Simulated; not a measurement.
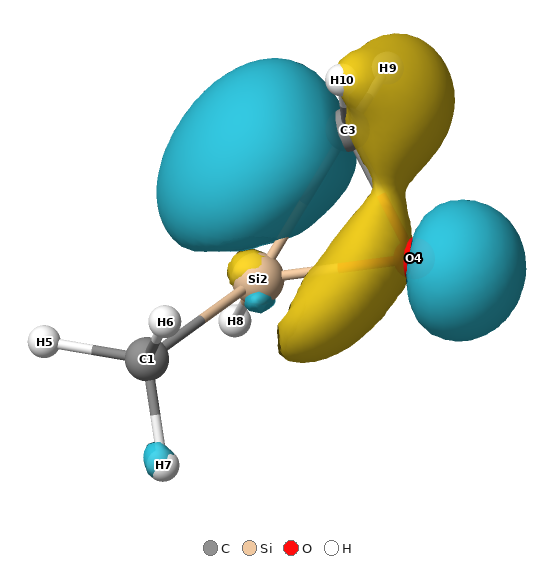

*C₂H₆OSi. The HOMO at ±0.15 Å⁻³ᐟ² (yellow and cyan are the two phases), seen at an oblique angle.*

Geometry: PBE0-D4/def2-TZVP.

These are results of RKS PBE0-D4/def2-TZVPP, not measurements.

The calculation's input:

```
crystal:
  periodic: [false, false, false]
  atoms:
    - {symbol: C, position_ang: [-1.036992, 1.169573, -0.071964]}
    - {symbol: Si, position_ang: [0.243765, -0.073965, -0.561508]}
    - {symbol: C, position_ang: [1.091794, -1.156187, 0.607375]}
    - {symbol: O, position_ang: [-0.039353, -1.669368, -0.193721]}
    - {symbol: H, position_ang: [-0.625560, 2.181959, -0.095498]}
    - {symbol: H, position_ang: [-1.403746, 0.962705, 0.934851]}
    - {symbol: H, position_ang: [-1.883728, 1.137318, -0.762828]}
    - {symbol: H, position_ang: [0.830886, 0.182964, -1.897924]}
    - {symbol: H, position_ang: [2.032492, -1.649401, 0.370269]}
    - {symbol: H, position_ang: [0.873542, -1.136599, 1.673948]}
basis:
  gaussian: {orbitals: def2-TZVPP}
hamiltonian: {xc: pbe0, dispersion: d4}
output: {orbitals: {seedname: orbitals}}
```

Launched as:

```sh
dft run in.yaml --threads 2 --pin off --events-out ev --progress --plain --max-ram 4352MiB
```

**Where does this orbital lie, and at what energy?**

By Hirshfeld shares it lies mainly on C3 (about 35 %), O4 (about 30 %) and Si2 (about 25 %). Its energy is −7.36 eV.

Time and hardware: the PBE0-D4/def2-TZVPP single point behind this (10 atoms in its input) took 3.1 s of wall time on 2 threads of Arm Neoverse V2. The host was shared, so the time is rough. The program was a development build.
